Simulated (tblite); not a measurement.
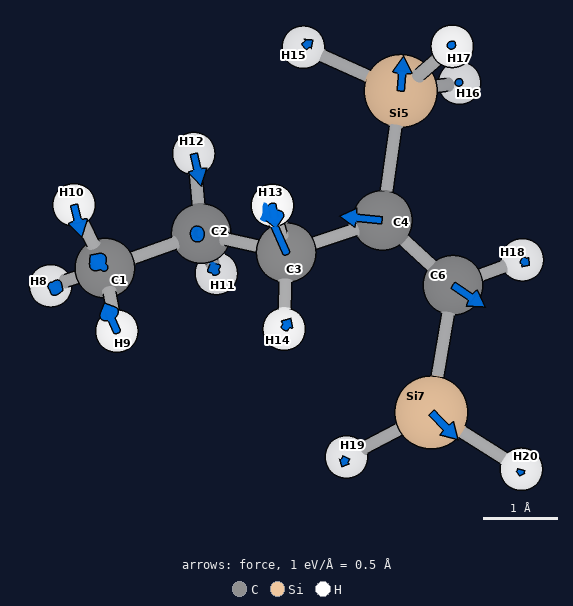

Starting geometry of C$_{5}$H$_{13}$Si$_{2}$ (multiplicity 2) with the computed forces as blue arrows. Style: ball-and-stick. Shown face on.

The calculation used GFN2-xTB geometry optimisation, gas phase (tblite). 

Is this structure relaxed? If not, where do the atoms go?

Answer. It isn't relaxed: the largest force vector, on C3, is 2.06 eV/Å. The final displacements have little in common with the starting forces (cosine between the two patterns 0.13). After 181 geometry steps the energy has fallen by 0.617 eV. H16 moves most after the best rigid fit: 1.05 Å. By element the largest moves are H 1.05 Å, Si 0.46 Å, C 0.31 Å. Among the contacts that change: C4–C6 1.319 → 1.365 Å, C3–H13 1.137 → 1.093 Å, C1–H9 1.126 → 1.088 Å, C4–Si5 1.834 → 1.869 Å. Among the angles between lasting bonds that change: C6–Si7–H19 115.7° → 127.1°, C4–C6–Si7 119.7° → 129.1°, Si7–C6–H18 122.4° → 114.3°. Among other motions, groups turn about C4–Si5 by about 45°, C3–C4 by about 30°, C1–C2 by about 30°. The run took 1.3 s on 1 thread of Arm Neoverse V2 (shared host).
